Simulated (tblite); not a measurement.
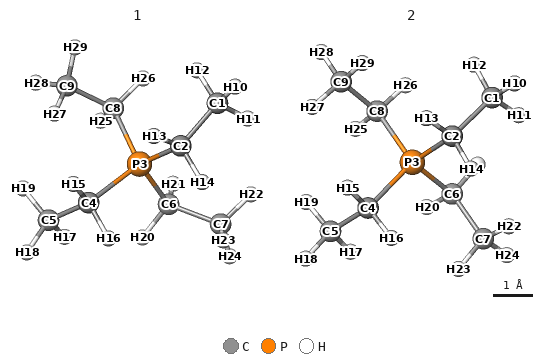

Two geometries of C8H20P (charge +1), drawn at one scale. One is the start of a relaxation, the other its converged end. Style: ball-and-stick. Shown at a tilt.

The calculation used GFN2-xTB geometry optimisation, gas phase in tblite 0.8.0. 

**Which geometry has the lower energy?**

Structure 2 is the relaxed one. The largest move after the best rigid fit is that of H22, 1.40 Å. By element the largest moves are H 1.40 Å, C 0.49 Å, P 0.06 Å. Near-neighbour distances that change, for instance: C2–H13 1.141 → 1.094 Å, C2–H14 1.135 → 1.094 Å, P3–C6 1.786 → 1.826 Å, C1–H10 1.120 → 1.087 Å. Among the angles between lasting bonds that change: C4–P3–C6 105.6° → 110.8°, C2–P3–C6 115.2° → 110.6°, C5–C4–H16 106.2° → 110.7°. Groups turn about C8–C9 by about 50°, P3–C6 by about 50°, P3–C8 by about 20°. Over 153 geometry steps the energy falls by 79.5 kJ/mol. The run took 1.5 s on 1 thread of Arm Neoverse V2 (shared host).
